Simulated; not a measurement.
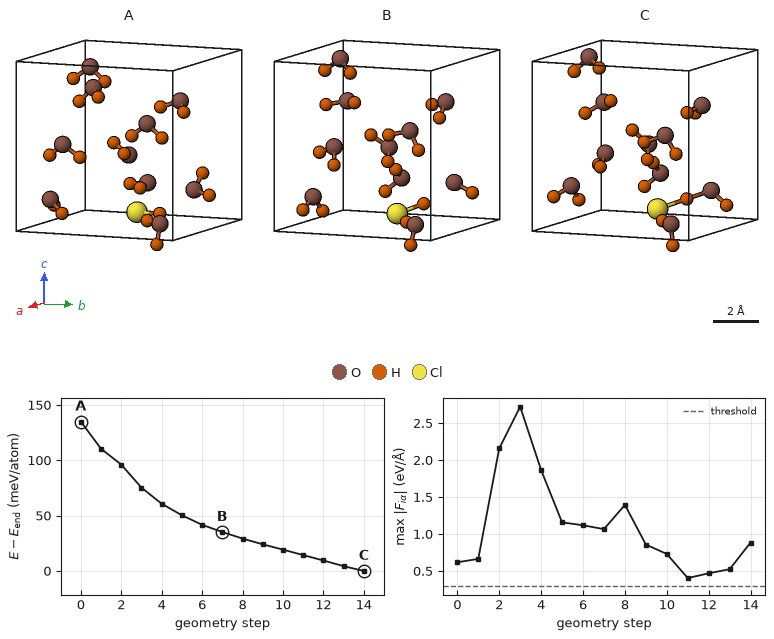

Frames of a relaxation of an amorphous cell of composition H21ClO10, marked on the history of the run. A ball-and-stick model of the cell of the calculation, seen slightly off an axis.

The cell holds 10 H2O + 1 HCl. The run prepares the start of a later molecular dynamics calculation, from a guessed geometry.

Method: DFT PBE, scalar-relativistic, plane waves, PAW. Set-up: plane-wave cutoff 420 eV; k-point mesh 1 × 1 × 1; occupations fermi dirac; smearing width 0.05 eV; no spin polarisation; atoms relaxed in a fixed cell; force threshold 0.3 eV/Å; at most 15 steps.

> Describe the path.

The relaxation stopped without meeting its thresholds, so the last structure isn't shown to be converged. It used up its limit of 15 steps. The atom that moves furthest is an H atom (1.72 Å along [−2 2 −1]). Largest moves by element: H 1.72 Å, O 1.40 Å, Cl 0.27 Å. The cell stays as it was. Near-neighbour distances that change, for instance: H–O 2.602 → 1.261 Å, Cl–H 1.280 → 1.534 Å, H–O 0.969 → 1.006 Å, H–O 0.969 → 0.979 Å. New near contacts form: H–O (2.60 → 1.26 Å). After 14 geometry steps the energy has fallen by 135 meV per atom. Largest force component: 0.62 eV/Å at the start, 0.89 eV/Å at the end. From step 0 to 7: an H atom moves most (0.97 Å), energy −99.8 meV per atom. From step 7 to 14: an H atom moves most (1.19 Å), energy −35.2 meV per atom.

Limits of the set-up: the periodic images lie only 7.7 Å apart, so the values are limited by the cell's size.

Run time: the PBE relaxation behind this (32 atoms in its input) lasted 46 s of wall time on one thread of Arm Neoverse V1, with a peak memory of 0.43 GiB. Command: `dft run input.yaml --threads 1 --pin off --max-ram 3072MiB --backend cpu --events-out ev --progress --plain --runs-dir out`. The host was shared, so the time is rough. The program was a development build.
